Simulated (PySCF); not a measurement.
# TMS (C4H12Si): NMR shifts in solvents, part 2 of 2

PySCF 2.14.0. Atoms count from 0. The steps go on from the part before.

## Step 8: Shielding tensors: B3LYP/pcSseg-1 in chloroform

The job: settings as JSON, then the geometry in Å.

```
{"job": {"kind": "nmr", "xc": "B3LYP", "basis": "pcSseg-1", "solvent": "chloroform", "pop": false}, "charge": 0, "multiplicity": 1}
C     -0.406572    -1.213421    -1.419378
Si    -0.001168    -0.000673    -0.001754
C      0.008130     1.785545    -0.675355
C     -1.319794    -0.154927     1.370252
C      1.716091    -0.415535     0.721562
H     -1.379676    -1.003559    -1.853159
H     -0.418731    -2.241638    -1.070248
H      0.327027    -1.147965    -2.217335
H      0.242457     2.501867     0.106393
H     -0.958122     2.057909    -1.089187
H      0.746490     1.907664    -1.462097
H     -2.312057     0.075313     0.994143
H     -1.350945    -1.160472     1.779082
H     -1.116988     0.525824     2.191677
H      1.746276    -1.426357     1.117085
H      2.493128    -0.336762    -0.032799
H      1.977455     0.259220     1.531210
```

Method: GIAO B3LYP/pcSseg-1 NMR shielding, non-relativistic, IEF-PCM chloroform.

The program printed:

```text
coarse grid: 13408 points
cycle   1  E = -449.0398492759  dE =  5.840e-03  |g| = 6.640e-01  |ddm| = 3.449e+00
cycle   2  E = -448.9989378544  dE =  4.091e-02  |g| = 7.641e-01  |ddm| = 1.113e+00
cycle   3  E = -449.1525870659  dE = -1.536e-01  |g| = 1.170e-02  |ddm| = 6.281e-01
cycle   4  E = -449.1526172819  dE = -3.022e-05  |g| = 7.763e-03  |ddm| = 2.738e-02
cycle   5  E = -449.1526342678  dE = -1.699e-05  |g| = 3.466e-04  |ddm| = 1.014e-02
cycle   6  E = -449.1526342862  dE = -1.841e-08  |g| = 8.366e-05  |ddm| = 4.704e-04
final grid: 121224 points
cycle   7  E = -449.1890396543  dE = -2.596e-05  |g| = 6.863e-03  |ddm| = 1.790e-02
cycle   8  E = -449.1890351343  dE =  4.520e-06  |g| = 8.048e-03  |ddm| = 1.207e-02
cycle   9  E = -449.1890516938  dE = -1.656e-05  |g| = 2.423e-04  |ddm| = 6.344e-03
cycle  10  E = -449.1890517007  dE = -6.901e-09  |g| = 6.556e-05  |ddm| = 2.600e-04
cycle  11  E = -449.1890517016  dE = -9.018e-10  |g| = 1.656e-05  |ddm| = 9.828e-05
converged SCF energy = -449.1890517016

GIAO shielding tensors (ppm)
atom      isotropic    diamagn.    paramagn.     s11        s22        s33       span
  0 C      182.586     253.372     -70.786    179.212    179.300    189.247     10.035
  1 Si     334.283     880.577    -546.294    333.966    334.261    334.622      0.657
  2 C      182.551     253.386     -70.835    179.150    179.261    189.242     10.092
  3 C      182.554     253.371     -70.817    179.179    179.225    189.259     10.081
  4 C      182.553     253.379     -70.825    179.141    179.262    189.257     10.116
  5 H       31.811      31.726       0.085     27.727     29.321     38.384     10.657
  6 H       31.809      31.723       0.086     27.723     29.315     38.390     10.667
  7 H       31.812      31.731       0.081     27.731     29.325     38.380     10.650
  8 H       31.816      31.748       0.068     27.735     29.329     38.383     10.649
  9 H       31.814      31.738       0.075     27.736     29.320     38.385     10.649
 10 H       31.817      31.744       0.073     27.737     29.327     38.386     10.649
 11 H       31.816      31.736       0.080     27.733     29.320     38.395     10.661
 12 H       31.813      31.734       0.078     27.732     29.317     38.389     10.657
 13 H       31.813      31.745       0.068     27.736     29.331     38.372     10.636
 14 H       31.815      31.741       0.073     27.738     29.319     38.387     10.650
 15 H       31.816      31.741       0.075     27.734     29.323     38.390     10.657
 16 H       31.817      31.751       0.066     27.738     29.332     38.381     10.642
```

It took 11 s on 1 thread, shared host.

In short: δ C0 0.0, Si1 0.0, H5 0.00 ppm (means over like atoms).

## Step 9: Shielding tensors: mPW1PW91/pcSseg-1 in chloroform

Same as in step 8 but for these lines:

```diff
@@ -1,2 +1,2 @@
-{"job": {"kind": "nmr", "xc": "B3LYP", "basis": "pcSseg-1", "solvent": "chloroform", "pop": false}, "charge": 0, "multiplicity": 1}
+{"job": {"kind": "nmr", "xc": "mPW1PW91", "basis": "pcSseg-1", "solvent": "chloroform", "pop": false}, "charge": 0, "multiplicity": 1}
 C     -0.406572    -1.213421    -1.419378
```

Method: GIAO mPW1PW91/pcSseg-1 NMR shielding, non-relativistic, IEF-PCM chloroform.

The program printed:

```text
coarse grid: 13408 points
cycle   1  E = -449.0200563329  dE =  6.127e-03  |g| = 5.752e-01  |ddm| = 3.421e+00
cycle   2  E = -449.0098536126  dE =  1.020e-02  |g| = 6.069e-01  |ddm| = 9.064e-01
cycle   3  E = -449.1052781056  dE = -9.542e-02  |g| = 7.961e-03  |ddm| = 4.794e-01
cycle   4  E = -449.1052947936  dE = -1.669e-05  |g| = 4.555e-03  |ddm| = 1.887e-02
cycle   5  E = -449.1053002486  dE = -5.455e-06  |g| = 2.679e-04  |ddm| = 5.952e-03
final grid: 121224 points
cycle   6  E = -449.1348404401  dE = -2.769e-05  |g| = 5.959e-03  |ddm| = 1.898e-02
cycle   7  E = -449.1348390824  dE =  1.358e-06  |g| = 6.471e-03  |ddm| = 9.654e-03
cycle   8  E = -449.1348496273  dE = -1.054e-05  |g| = 1.187e-04  |ddm| = 4.778e-03
cycle   9  E = -449.1348496287  dE = -1.376e-09  |g| = 4.262e-05  |ddm| = 1.206e-04
cycle  10  E = -449.1348496289  dE = -2.450e-10  |g| = 9.950e-06  |ddm| = 5.681e-05
converged SCF energy = -449.1348496289

GIAO shielding tensors (ppm)
atom      isotropic    diamagn.    paramagn.     s11        s22        s33       span
  0 C      186.747     254.994     -68.246    183.715    183.796    192.731      9.015
  1 Si     347.737     880.799    -533.062    347.418    347.716    348.078      0.660
  2 C      186.713     255.006     -68.293    183.656    183.761    192.723      9.067
  3 C      186.716     254.992     -68.276    183.681    183.727    192.741      9.059
  4 C      186.717     255.000     -68.283    183.647    183.763    192.740      9.092
  5 H       31.744      31.737       0.007     27.469     29.150     38.613     11.145
  6 H       31.742      31.734       0.008     27.464     29.143     38.618     11.155
  7 H       31.745      31.742       0.004     27.472     29.154     38.609     11.137
  8 H       31.749      31.757      -0.009     27.476     29.158     38.612     11.136
  9 H       31.747      31.748      -0.001     27.477     29.149     38.614     11.136
 10 H       31.750      31.754      -0.004     27.479     29.156     38.616     11.137
 11 H       31.749      31.747       0.002     27.475     29.148     38.624     11.149
 12 H       31.746      31.744       0.001     27.473     29.146     38.618     11.145
 13 H       31.746      31.755      -0.009     27.478     29.160     38.601     11.123
 14 H       31.748      31.752      -0.004     27.479     29.148     38.617     11.138
 15 H       31.749      31.751      -0.002     27.475     29.152     38.620     11.145
 16 H       31.750      31.761      -0.011     27.480     29.161     38.610     11.130
```

Run time: 11 s. Hardware: 1 thread, shared host.

Key values: δ C0 0.0, Si1 0.0, H5 0.00 ppm (means over like atoms).

## Step 10: NMR shieldings: WP04/pcSseg-1 in chloroform

Same as in step 9 but for these lines:

```diff
@@ -1,2 +1,2 @@
-{"job": {"kind": "nmr", "xc": "mPW1PW91", "basis": "pcSseg-1", "solvent": "chloroform", "pop": false}, "charge": 0, "multiplicity": 1}
+{"job": {"kind": "nmr", "xc": "WP04", "basis": "pcSseg-1", "solvent": "chloroform", "pop": false}, "charge": 0, "multiplicity": 1}
 C     -0.406572    -1.213421    -1.419378
```

Method: GIAO WP04/pcSseg-1 NMR shielding, non-relativistic, IEF-PCM chloroform.

The program printed:

```text
coarse grid: 13408 points
cycle   1  E = -456.5944204221  dE = -3.638e-02  |g| = 9.007e-01  |ddm| = 3.574e+00
cycle   2  E = -456.5024961957  dE =  9.192e-02  |g| = 1.042e+00  |ddm| = 1.475e+00
cycle   3  E = -456.7979616992  dE = -2.955e-01  |g| = 3.541e-02  |ddm| = 8.652e-01
cycle   4  E = -456.7981400565  dE = -1.784e-04  |g| = 5.548e-03  |ddm| = 2.782e-02
cycle   5  E = -456.7981453481  dE = -5.292e-06  |g| = 2.346e-03  |ddm| = 8.042e-03
final grid: 121224 points
cycle   6  E = -456.8402897171  dE = -4.727e-05  |g| = 1.001e-02  |ddm| = 2.723e-02
cycle   7  E = -456.8402798187  dE =  9.898e-06  |g| = 1.174e-02  |ddm| = 1.893e-02
cycle   8  E = -456.8403156644  dE = -3.585e-05  |g| = 6.278e-04  |ddm| = 9.695e-03
cycle   9  E = -456.8403157329  dE = -6.853e-08  |g| = 1.212e-04  |ddm| = 7.151e-04
cycle  10  E = -456.8403157366  dE = -3.733e-09  |g| = 2.582e-05  |ddm| = 1.769e-04
cycle  11  E = -456.8403157368  dE = -1.813e-10  |g| = 5.104e-06  |ddm| = 3.121e-05
converged SCF energy = -456.8403157368

GIAO shielding tensors (ppm)
atom      isotropic    diamagn.    paramagn.     s11        s22        s33       span
  0 C      175.706     255.738     -80.032    172.819    172.895    181.405      8.586
  1 Si     334.234     883.766    -549.532    333.934    334.214    334.554      0.620
  2 C      175.685     255.755     -80.070    172.777    172.872    181.405      8.627
  3 C      175.685     255.740     -80.054    172.800    172.835    181.421      8.622
  4 C      175.688     255.746     -80.058    172.768    172.877    181.419      8.651
  5 H       31.979      32.344      -0.365     28.088     29.597     38.253     10.166
  6 H       31.977      32.341      -0.364     28.084     29.590     38.258     10.174
  7 H       31.980      32.350      -0.370     28.091     29.600     38.250     10.159
  8 H       31.984      32.368      -0.384     28.095     29.604     38.253     10.158
  9 H       31.982      32.356      -0.374     28.096     29.595     38.255     10.158
 10 H       31.985      32.363      -0.378     28.097     29.602     38.256     10.159
 11 H       31.984      32.354      -0.370     28.094     29.595     38.263     10.169
 12 H       31.981      32.353      -0.372     28.092     29.593     38.259     10.166
 13 H       31.981      32.365      -0.384     28.096     29.605     38.243     10.147
 14 H       31.983      32.360      -0.377     28.098     29.594     38.257     10.159
 15 H       31.984      32.360      -0.376     28.094     29.598     38.260     10.166
 16 H       31.985      32.371      -0.386     28.098     29.607     38.251     10.153
```

It took 12 s on 1 thread, shared host.

In short: δ C0 0.0, Si1 0.0, H5 0.00 ppm (means over like atoms).

## Step 11: Shielding tensors: B97-2/pcSseg-1 in chloroform

Same as in step 10 but for these lines:

```diff
@@ -1,2 +1,2 @@
-{"job": {"kind": "nmr", "xc": "WP04", "basis": "pcSseg-1", "solvent": "chloroform", "pop": false}, "charge": 0, "multiplicity": 1}
+{"job": {"kind": "nmr", "xc": "B97-2", "basis": "pcSseg-1", "solvent": "chloroform", "pop": false}, "charge": 0, "multiplicity": 1}
 C     -0.406572    -1.213421    -1.419378
```

Method: GIAO B97-2/pcSseg-1 NMR shielding, non-relativistic, IEF-PCM chloroform.

The program printed:

```text
coarse grid: 13408 points
cycle   1  E = -449.0043746981  dE = -1.743e-02  |g| = 5.803e-01  |ddm| = 3.435e+00
cycle   2  E = -448.9884697345  dE =  1.590e-02  |g| = 6.295e-01  |ddm| = 9.518e-01
cycle   3  E = -449.0928317911  dE = -1.044e-01  |g| = 8.385e-03  |ddm| = 5.100e-01
cycle   4  E = -449.0928466799  dE = -1.489e-05  |g| = 6.025e-03  |ddm| = 2.200e-02
cycle   5  E = -449.0928573366  dE = -1.066e-05  |g| = 4.414e-04  |ddm| = 7.981e-03
cycle   6  E = -449.0928573522  dE = -1.560e-08  |g| = 7.729e-05  |ddm| = 4.303e-04
final grid: 121224 points
cycle   7  E = -449.1141838461  dE = -4.397e-05  |g| = 2.964e-03  |ddm| = 2.065e-02
cycle   8  E = -449.1141841911  dE = -3.450e-07  |g| = 1.587e-03  |ddm| = 3.161e-03
cycle   9  E = -449.1141845773  dE = -3.862e-07  |g| = 4.777e-04  |ddm| = 1.517e-03
cycle  10  E = -449.1141846373  dE = -6.006e-08  |g| = 6.275e-05  |ddm| = 4.637e-04
cycle  11  E = -449.1141846381  dE = -7.266e-10  |g| = 1.720e-05  |ddm| = 5.944e-05
converged SCF energy = -449.1141846381

GIAO shielding tensors (ppm)
atom      isotropic    diamagn.    paramagn.     s11        s22        s33       span
  0 C      186.859     254.762     -67.903    183.905    183.984    192.689      8.784
  1 Si     354.274     880.970    -526.696    353.964    354.252    354.606      0.642
  2 C      186.825     254.775     -67.949    183.846    183.949    192.682      8.836
  3 C      186.828     254.761     -67.933    183.870    183.915    192.698      8.828
  4 C      186.828     254.768     -67.940    183.837    183.950    192.697      8.860
  5 H       31.802      31.815      -0.014     27.579     29.233     38.593     11.014
  6 H       31.799      31.812      -0.012     27.574     29.226     38.598     11.024
  7 H       31.802      31.820      -0.017     27.582     29.237     38.589     11.007
  8 H       31.806      31.836      -0.030     27.586     29.241     38.592     11.006
  9 H       31.804      31.826      -0.022     27.587     29.232     38.593     11.006
 10 H       31.807      31.832      -0.025     27.588     29.238     38.595     11.006
 11 H       31.806      31.825      -0.019     27.585     29.231     38.603     11.018
 12 H       31.803      31.823      -0.019     27.583     29.229     38.598     11.015
 13 H       31.803      31.833      -0.030     27.588     29.242     38.580     10.993
 14 H       31.805      31.830      -0.025     27.589     29.230     38.596     11.007
 15 H       31.806      31.829      -0.023     27.585     29.235     38.599     11.014
 16 H       31.807      31.839      -0.032     27.589     29.244     38.589     11.000
```

It took 11 s on 1 thread, shared host.

This run: δ C0 0.0, Si1 0.0, H5 0.00 ppm (means over like atoms).

## Step 12: NMR shieldings: BHandHLYP/pcSseg-1 in chloroform

Same as in step 11 but for these lines:

```diff
@@ -1,2 +1,2 @@
-{"job": {"kind": "nmr", "xc": "B97-2", "basis": "pcSseg-1", "solvent": "chloroform", "pop": false}, "charge": 0, "multiplicity": 1}
+{"job": {"kind": "nmr", "xc": "BHandHLYP", "basis": "pcSseg-1", "solvent": "chloroform", "pop": false}, "charge": 0, "multiplicity": 1}
 C     -0.406572    -1.213421    -1.419378
```

Method: GIAO BHandHLYP/pcSseg-1 NMR shielding, non-relativistic, IEF-PCM chloroform.

The program printed:

```text
coarse grid: 13408 points
cycle   1  E = -448.9708935993  dE =  9.675e-02  |g| = 4.304e-01  |ddm| = 3.353e+00
cycle   2  E = -448.9956667163  dE = -2.477e-02  |g| = 3.130e-01  |ddm| = 5.421e-01
cycle   3  E = -449.0200183717  dE = -2.435e-02  |g| = 2.250e-02  |ddm| = 2.388e-01
cycle   4  E = -449.0201857023  dE = -1.673e-04  |g| = 2.664e-03  |ddm| = 3.179e-02
cycle   5  E = -449.0201870826  dE = -1.380e-06  |g| = 6.786e-04  |ddm| = 3.780e-03
final grid: 121224 points
cycle   6  E = -449.0447928833  dE = -1.427e-05  |g| = 3.541e-03  |ddm| = 1.087e-02
cycle   7  E = -449.0447940944  dE = -1.211e-06  |g| = 2.819e-03  |ddm| = 5.307e-03
cycle   8  E = -449.0447960934  dE = -1.999e-06  |g| = 1.038e-04  |ddm| = 2.169e-03
cycle   9  E = -449.0447960955  dE = -2.147e-09  |g| = 4.271e-05  |ddm| = 1.388e-04
cycle  10  E = -449.0447960959  dE = -3.719e-10  |g| = 4.797e-06  |ddm| = 5.573e-05
converged SCF energy = -449.0447960959

GIAO shielding tensors (ppm)
atom      isotropic    diamagn.    paramagn.     s11        s22        s33       span
  0 C      187.251     254.307     -67.056    184.352    184.434    192.968      8.616
  1 Si     356.191     879.188    -522.996    355.882    356.165    356.527      0.645
  2 C      187.217     254.322     -67.105    184.292    184.396    192.962      8.670
  3 C      187.220     254.307     -67.087    184.317    184.362    192.979      8.662
  4 C      187.219     254.315     -67.097    184.283    184.396    192.977      8.694
  5 H       31.878      31.825       0.053     27.579     29.264     38.791     11.212
  6 H       31.876      31.821       0.054     27.574     29.257     38.796     11.222
  7 H       31.879      31.830       0.049     27.582     29.267     38.787     11.205
  8 H       31.883      31.846       0.036     27.586     29.272     38.790     11.203
  9 H       31.881      31.837       0.044     27.588     29.262     38.792     11.204
 10 H       31.884      31.842       0.042     27.589     29.269     38.793     11.204
 11 H       31.883      31.835       0.048     27.585     29.262     38.802     11.216
 12 H       31.880      31.833       0.047     27.583     29.260     38.796     11.212
 13 H       31.880      31.844       0.036     27.588     29.273     38.779     11.190
 14 H       31.882      31.840       0.042     27.589     29.261     38.794     11.205
 15 H       31.883      31.840       0.043     27.586     29.266     38.797     11.212
 16 H       31.884      31.850       0.034     27.590     29.275     38.787     11.197
```

Run time: 11 s. Hardware: 1 thread, shared host.

Key values: δ C0 0.0, Si1 0.0, H5 0.00 ppm (means over like atoms).

## Step 13: NMR shieldings: CAM-B3LYP/pcSseg-1 in chloroform

Same as in step 12 but for these lines:

```diff
@@ -1,2 +1,2 @@
-{"job": {"kind": "nmr", "xc": "BHandHLYP", "basis": "pcSseg-1", "solvent": "chloroform", "pop": false}, "charge": 0, "multiplicity": 1}
+{"job": {"kind": "nmr", "xc": "CAM-B3LYP", "basis": "pcSseg-1", "solvent": "chloroform", "pop": false}, "charge": 0, "multiplicity": 1}
 C     -0.406572    -1.213421    -1.419378
```

With the program's defaults for keys left out, this is: GIAO CAM-B3LYP/pcSseg-1 NMR shielding, non-relativistic, IEF-PCM chloroform.

The program printed:

```text
coarse grid: 13408 points
cycle   1  E = -448.9688005797  dE =  1.050e-01  |g| = 4.645e-01  |ddm| = 3.368e+00
cycle   2  E = -448.9878531404  dE = -1.905e-02  |g| = 3.831e-01  |ddm| = 5.811e-01
cycle   3  E = -449.0234091870  dE = -3.556e-02  |g| = 1.435e-02  |ddm| = 2.671e-01
cycle   4  E = -449.0234946637  dE = -8.548e-05  |g| = 2.018e-03  |ddm| = 3.049e-02
cycle   5  E = -449.0234956113  dE = -9.476e-07  |g| = 8.217e-04  |ddm| = 3.764e-03
final grid: 121224 points
cycle   6  E = -449.0616879620  dE = -2.332e-05  |g| = 4.527e-03  |ddm| = 1.246e-02
cycle   7  E = -449.0616894359  dE = -1.474e-06  |g| = 3.855e-03  |ddm| = 6.451e-03
cycle   8  E = -449.0616930611  dE = -3.625e-06  |g| = 1.650e-04  |ddm| = 2.758e-03
cycle   9  E = -449.0616930653  dE = -4.243e-09  |g| = 6.199e-05  |ddm| = 1.912e-04
cycle  10  E = -449.0616930661  dE = -7.312e-10  |g| = 5.317e-06  |ddm| = 7.663e-05
converged SCF energy = -449.0616930661

GIAO shielding tensors (ppm)
atom      isotropic    diamagn.    paramagn.     s11        s22        s33       span
  0 C      185.765     253.760     -67.995    182.532    182.616    192.146      9.614
  1 Si     340.702     880.078    -539.376    340.386    340.679    341.041      0.655
  2 C      185.728     253.774     -68.046    182.468    182.578    192.140      9.672
  3 C      185.732     253.759     -68.027    182.495    182.544    192.157      9.662
  4 C      185.731     253.767     -68.037    182.460    182.577    192.155      9.695
  5 H       31.759      31.649       0.110     27.546     29.196     38.536     10.991
  6 H       31.757      31.645       0.112     27.541     29.189     38.542     11.001
  7 H       31.760      31.654       0.106     27.549     29.200     38.532     10.983
  8 H       31.764      31.670       0.094     27.553     29.204     38.535     10.982
  9 H       31.762      31.661       0.101     27.554     29.195     38.537     10.982
 10 H       31.765      31.666       0.099     27.556     29.201     38.538     10.983
 11 H       31.764      31.659       0.105     27.552     29.194     38.547     10.995
 12 H       31.761      31.657       0.104     27.550     29.192     38.541     10.991
 13 H       31.761      31.668       0.094     27.555     29.206     38.524     10.969
 14 H       31.763      31.664       0.099     27.556     29.193     38.539     10.983
 15 H       31.764      31.664       0.100     27.552     29.198     38.543     10.990
 16 H       31.765      31.674       0.091     27.557     29.207     38.532     10.976
```

It took 15 s on 1 thread, shared host.

This run: δ C0 0.0, Si1 0.0, H5 0.00 ppm (means over like atoms).

## Step 14: Side by side: NMR shifts

Isotropic shieldings (ppm), means over like atoms, with basis size and wall time:

```
                             run     C0     H5    Si1  functions  time
     BLYP/pcSseg-1 in chloroform  178.7  31.79  318.8        152  10 s
     BP86/pcSseg-1 in chloroform  183.0  31.69  329.6        152  10 s
     OPBE/pcSseg-1 in chloroform  188.1  31.65  356.3        152  10 s
      KT2/pcSseg-1 in chloroform  186.2  31.60  357.3        152  10 s
      KT3/pcSseg-1 in chloroform  185.3  31.74  361.5        152  10 s
    B97-D/pcSseg-1 in chloroform  182.4  31.83  343.0        152  10 s
    B3LYP/pcSseg-1 in chloroform  182.6  31.81  334.3        152  11 s
 mPW1PW91/pcSseg-1 in chloroform  186.7  31.75  347.7        152  11 s
     WP04/pcSseg-1 in chloroform  175.7  31.98  334.2        152  12 s
    B97-2/pcSseg-1 in chloroform  186.8  31.80  354.3        152  11 s
BHandHLYP/pcSseg-1 in chloroform  187.2  31.88  356.2        152  11 s
CAM-B3LYP/pcSseg-1 in chloroform  185.7  31.76  340.7        152  15 s
```

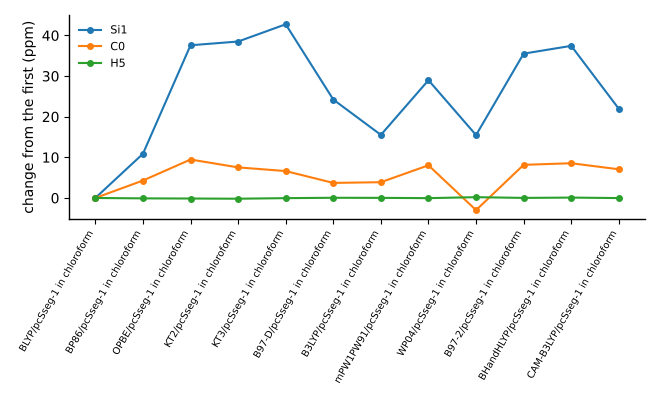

How the tabulated atoms move from run to run.

## Step 15: Summary of results

What follows sums up all 2 parts.

```
                                                                              quantity                             value
shieldings of C, H, Si (BLYP/pcSseg-1, chloroform, a mean where the table joins atoms)  C0 178.7, H5 31.8, Si1 318.8 ppm
                                                         range of the shielding of Si1                318.8 to 361.5 ppm
```

**Reading.** In ppm, Si1 moves most: its shielding spreads over 42.7 ppm, from 318.8 (BLYP/pcSseg-1 in chloroform) to 361.5 (KT3/pcSseg-1 in chloroform).
